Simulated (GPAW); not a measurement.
Consider zinc-blende (ZnS)1-x(CdS)x, x = 0.25.

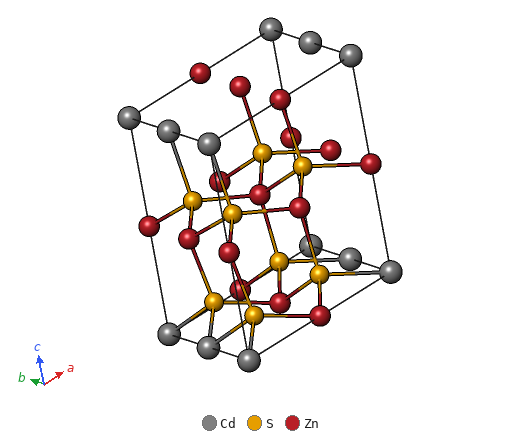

The structure (cadmium grey, sulfur orange, zinc red). Bonds to atoms that aren't drawn are left out. Some periodic images of atoms are drawn too.

```xyz
16
Lattice="0.0000 5.5125 5.5125 5.5125 0.0000 5.5125 5.5125 5.5125 0.0000" Properties=species:S:1:pos:R:3 pbc="T T T"
Cd    5.5153    5.5100    0.0055
S     1.3820    1.5193    1.3938
Zn    8.2604    8.2596   11.0161
S     4.0671    4.0620    1.4274
Cd    8.2823   11.0044    8.2716
S     4.1407    1.5241    4.1288
Zn    5.5157    8.2708    8.2471
S     6.8251    4.0599    4.1893
Zn    0.0057    2.7686    2.7702
S     1.4500    4.0783    4.0737
Zn    2.7680    5.5106    2.7479
S     4.1376    6.8931    4.1314
Zn    2.7577    2.7600    5.5108
S     4.2093    4.0636    6.8231
Zn    5.5167    5.5088    5.5035
S     6.8972    6.8913    6.8812
```

Absorber: atom 4, with 3 Zn at 2.35 Å and 1 Cd at 2.49 Å (distorted tetrahedral). Method: GPAW, LDA, excited-electron core hole (neutral cell), 16-atom cell with 7.8 Å between holes, 4×4×4 k points, dipole transitions, Gaussian full width 0.9 eV up to 4 eV, rising linearly to 3.5 eV at 25 eV.

**Question.** What does the S K edge look like?

Main maxima up to 24 eV above the zero (height): 2.8 eV (1.89), 4.1 eV (1.70), 6.3 eV (1.78) and 14.8 eV (1.17). A K edge sees empty p states on the absorber. The total-energy difference is 2474.97 eV. One term is added: -16.82 eV, since the hole is spin-paired here and a spin-polarised one costs that much less in the free atom (computed apart). The photon energy is then 2458.15 eV. The functional leaves an error in such absolute values: in the free atom LDA prices this hole 9.1 eV below PBE (computed apart), and PBE is itself good to a few eV.

The S K spectrum (energy from the bottom of the conduction band, which holds the excited electron; intensity scaled to a mean of 1 over the first 20 eV):

| E (eV) | isotropic | ε ∥ x | ε ∥ y |
| --- | --- | --- | --- |
| -2.0 | 0.00 | 0.00 | 0.00 |
| -0.5 | 0.00 | 0.00 | 0.00 |
| 1.0 | 0.29 | 0.30 | 0.29 |
| 2.5 | 1.83 | 1.82 | 1.87 |
| 4.0 | 1.69 | 1.68 | 1.72 |
| 5.5 | 1.34 | 1.35 | 1.30 |
| 7.0 | 1.45 | 1.44 | 1.44 |
| 8.5 | 0.95 | 0.95 | 0.95 |
| 10.0 | 0.60 | 0.60 | 0.60 |
| 11.5 | 0.53 | 0.54 | 0.53 |
| 13.0 | 0.89 | 0.89 | 0.89 |
| 14.5 | 1.16 | 1.16 | 1.18 |
| 16.0 | 1.06 | 1.06 | 1.07 |
| 17.5 | 0.80 | 0.80 | 0.79 |
| 19.0 | 0.66 | 0.66 | 0.66 |
| 20.5 | 0.68 | 0.69 | 0.67 |
| 22.0 | 0.75 | 0.74 | 0.75 |
| 23.5 | 0.76 | 0.75 | 0.78 |
| 25.0 | 0.88 | 0.88 | 0.89 |
| 26.5 | 1.10 | 1.11 | 1.09 |
| 28.0 | 1.12 | 1.13 | 1.11 |

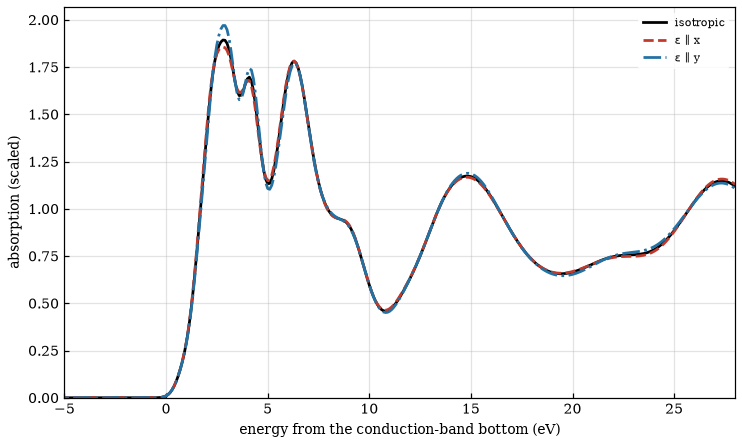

The S K edge.

The mesh is coarse (0.25 Å⁻¹ between points), so small maxima may be mesh ripples. Lifetime broadening is put in by hand, and intensities beyond about 20 eV depend on it and on the partial waves; weight that the partial waves miss at high energy is lost.

What the underlying runs cost (GPAW, LDA, Zn3CdS4, 16 atoms, k-mesh 3×3×3, cutoff 400 eV), all on 4 MPI ranks of Arm Neoverse V2, shared host:

| run | spectrum's k-mesh | empty bands | core hole | wall time |
| --- | --- | --- | --- | --- |
| SCF | – | – | – | 54 s |
| core-level spectrum | 4×4×4 | 172 | XCH | 5.7 min |

[Banner, clock and machine lines of the logs are left out without a mark of their own.]

[Logs are printed without paths, hosts, clocks, repeated set-up lines and the standing remarks that a program may print on its own settings, such as how far it seeks lower states.]

[Hosts, paths, dates, database ids (printed as entryN), source tags and the programs' standing remarks are cut or masked in the printed files.]

[Lists of maxima count a maximum above −3 eV only where it reaches 4 % of the highest in the window and stands out from its surroundings by 2 % of it (1.5 % where it reaches 55 %); shoulders and weaker maxima are passed over, and of the rest the first, up to two pre-edge ones and the few strongest are named.]
